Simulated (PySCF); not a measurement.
# NMR shielding calculation of C$_{2}$H$_{10}$AsGaO

The run: NMR shielding calculation of C$_{2}$H$_{10}$AsGaO. Method and program: GIAO PBE0/6-31G* NMR shielding, non-relativistic, gas phase (PySCF 2.14.0).

The geometry comes from this level: GFN2-xTB. Figures and captions count atoms from 1; the log counts them from 0 in places.

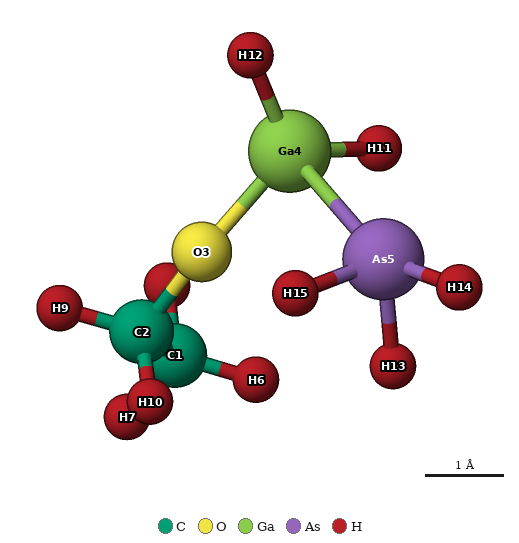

**Figure 1.** The structure (ball-and-stick view, seen at a tilt; atoms are numbered from 1 in the order of the input). Sticks mark near contacts. Bond lengths as drawn: As–Ga 2.79 Å, As–H 1.49 to 1.51 Å, C–C 1.52 Å, C–H 1.09 to 1.10 Å, C–O 1.41 Å, Ga–H 1.54 to 1.55 Å and Ga–O 1.72 Å.

**Input**
```
{"job": {"kind": "nmr", "xc": "PBE0", "basis": "6-31G*", "pop": true}, "charge": 0, "multiplicity": 1}
C      2.055035    -0.165853    -1.098190
C      1.414707     0.705021    -0.025397
O      0.378130     0.029699     0.642631
Ga    -0.553012    -1.351618     1.079375
As    -2.715869     0.260874     0.385022
H      1.303735    -0.455720    -1.832294
H      2.857824     0.372054    -1.597095
H      2.456383    -1.069309    -0.637990
H      2.172233     1.007092     0.709209
H      0.999392     1.613475    -0.483523
H     -0.733041    -2.541268     0.099972
H     -0.777043    -1.445065     2.600460
H     -2.330543     0.748833    -0.969374
H     -4.138676     0.708927     0.135961
H     -2.393670     1.590850     0.969320
```

The first line tells a small driver script what to run in PySCF; the rest is the geometry in Å.

Launch command:
```bash
OMP_NUM_THREADS=1 python <driver script> task.json out
```

**Log**
```
coarse grid: 55008 points
cycle   1  E = -4316.7314418862  dE = -9.274e-01  |g| = 8.704e-01  |ddm| = 3.359e+00
cycle   2  E = -4316.2473384384  dE =  4.841e-01  |g| = 1.742e+00  |ddm| = 2.285e+00
cycle   3  E = -4316.8546174272  dE = -6.073e-01  |g| = 2.314e-01  |ddm| = 1.839e+00
cycle   4  E = -4316.8642688652  dE = -9.651e-03  |g| = 7.345e-02  |ddm| = 2.331e-01
cycle   5  E = -4316.8649524747  dE = -6.836e-04  |g| = 1.567e-02  |ddm| = 5.412e-02
cycle   6  E = -4316.8649912532  dE = -3.878e-05  |g| = 3.956e-03  |ddm| = 1.557e-02
cycle   7  E = -4316.8649946891  dE = -3.436e-06  |g| = 8.850e-04  |ddm| = 3.633e-03
final grid: 113712 points
cycle   8  E = -4316.8650675120  dE = -4.841e-08  |g| = 8.809e-04  |ddm| = 1.689e-03
cycle   9  E = -4316.8650674780  dE =  3.394e-08  |g| = 9.585e-04  |ddm| = 1.321e-03
cycle  10  E = -4316.8650676675  dE = -1.895e-07  |g| = 8.299e-05  |ddm| = 7.227e-04
cycle  11  E = -4316.8650676686  dE = -1.100e-09  |g| = 1.935e-05  |ddm| = 7.286e-05
cycle  12  E = -4316.8650676687  dE = -5.366e-11  |g| = 5.227e-06  |ddm| = 1.923e-05
```

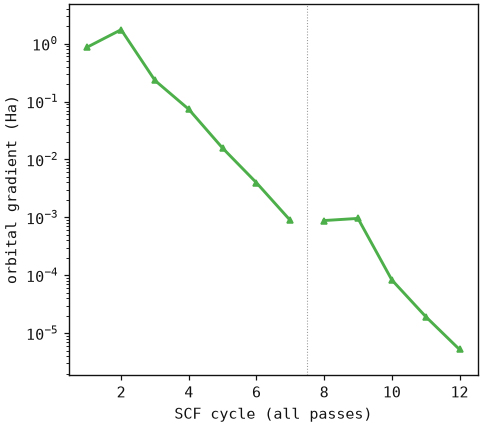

**Figure 2.** Convergence of the self-consistent field: orbital gradient against the SCF cycle. The dotted line marks the change from a coarse to the final integration grid. The first 7 cycles use a coarse grid, the final grid takes over at cycle 8, and the field converges after 12 cycles in all.

```
converged SCF energy = -4316.8650676687

GIAO shielding tensors (ppm)
atom      isotropic    diamagn.    paramagn.     s11        s22        s33       span
  0 C      173.518     250.096     -76.578    156.709    171.102    192.743     36.035
  1 C      131.567     238.956    -107.389    104.148    114.138    176.416     72.268
  2 O      256.085     391.330    -135.245    169.444    231.210    367.600    198.156
  3 Ga    1643.280    2642.437    -999.158   1478.411   1684.335   1767.093    288.681
  4 As    2030.428    2877.709    -847.281   1969.480   2044.584   2077.219    107.739
  5 H       30.913      30.971      -0.058     27.343     30.836     34.561      7.218
  6 H       31.448      29.706       1.742     27.843     28.471     38.029     10.185
  7 H       31.121      30.270       0.851     27.617     30.094     35.652      8.035
  8 H       27.993      29.094      -1.101     22.708     27.550     33.719     11.011
  9 H       28.085      30.095      -2.010     22.711     28.690     32.855     10.144
 10 H       26.277      28.771      -2.494     19.786     21.224     37.821     18.035
 11 H       26.587      28.693      -2.106     19.663     21.392     38.706     19.043
 12 H       29.751      30.858      -1.107     21.831     25.755     41.668     19.837
 13 H       29.062      27.517       1.545     21.868     22.206     43.113     21.244
 14 H       29.718      29.994      -0.276     21.870     25.359     41.924     20.054
```

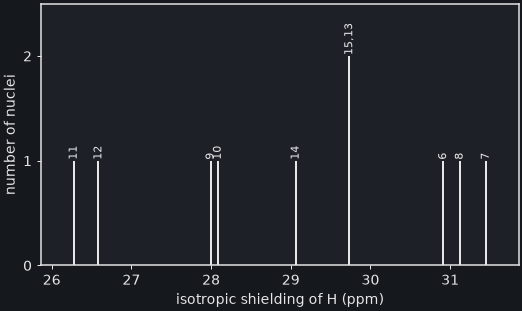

**Figure 3.** Isotropic shieldings of the hydrogen nuclei in this fixed geometry, labelled by atom number; shielding grows to the right, so chemical shift grows to the left. The least shielded is H11 (26.3 ppm), the most shielded H7 (31.4 ppm).

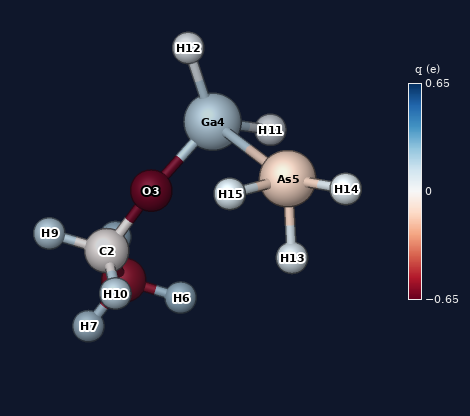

**Figure 4.** Mulliken charges, as the colour of each atom (ball-and-stick view, seen at a tilt; atoms are numbered from 1 in the order of the input). By element: C −0.55 to −0.03, O −0.62, Ga +0.16, As −0.13 and H +0.03 to +0.19 e.

**Key numbers**

- outcome: converged
- total energy: −4316.865068 hartree
- HOMO: −6.83 eV
- LUMO: −0.44 eV
- dipole moment: 2.23 D
- isotropic shielding, C: 131.6 to 173.5 ppm
- isotropic shielding, O: 256.1 ppm
- isotropic shielding, Ga: 1643.3 ppm
- isotropic shielding, As: 2030.4 ppm
- isotropic shielding, H: 26.3 to 31.4 ppm
- hardware: 1 CPU thread, shared host
- wall time: 57 s
- peak memory: 0.89 GiB

Settings chosen away from the usual ones: PBE0/6-31G*. Spin–orbit coupling is left out, which matters for the heavy atoms.
